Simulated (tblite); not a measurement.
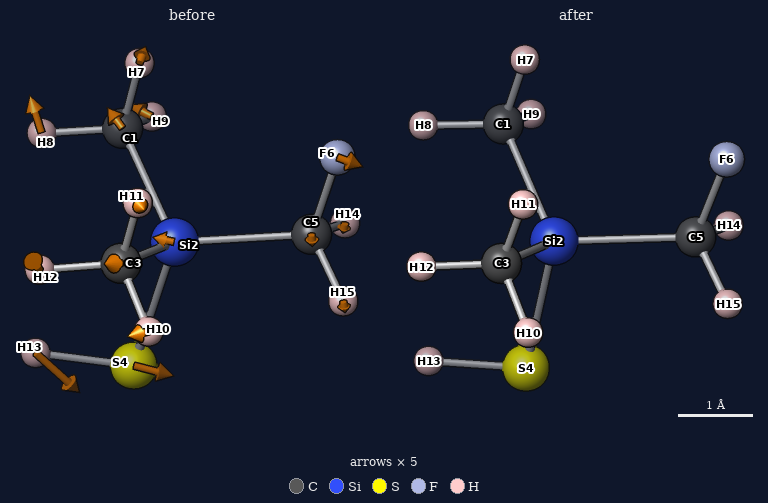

The structure of C₃H₉FSSi before (left) and after (right) a relaxation, at one scale. The orange arrows give the displacements, 5 times their true length.

Style: ball-and-stick. Shown from a free direction.

Computed with GFN2-xTB geometry optimisation, gas phase (tblite). 

What changed between the two?

H13 moves most after the best rigid fit: 0.18 Å. Largest moves by element: H 0.18 Å, S 0.12 Å, F 0.08 Å, C 0.08 Å, Si 0.06 Å. Near-neighbour distances that change, for instance: Si2–C5 1.860 → 1.920 Å, Si2–C3 1.853 → 1.901 Å, C1–Si2 1.861 → 1.901 Å, C5–F6 1.355 → 1.381 Å. Among the angles between lasting bonds that change: S4–Si2–C5 109.0° → 102.5°, C1–Si2–S4 107.5° → 110.3°, C3–Si2–S4 107.9° → 110.4°. The energy falls by 13.4 kJ/mol in 41 geometry steps.

Cost: the GFN2-xTB geometry optimisation behind this (15 atoms in its input) took 0.43 s of wall time on one thread of Arm Neoverse N1, with a peak memory of 0.18 GiB. The host was shared, so the time is rough.
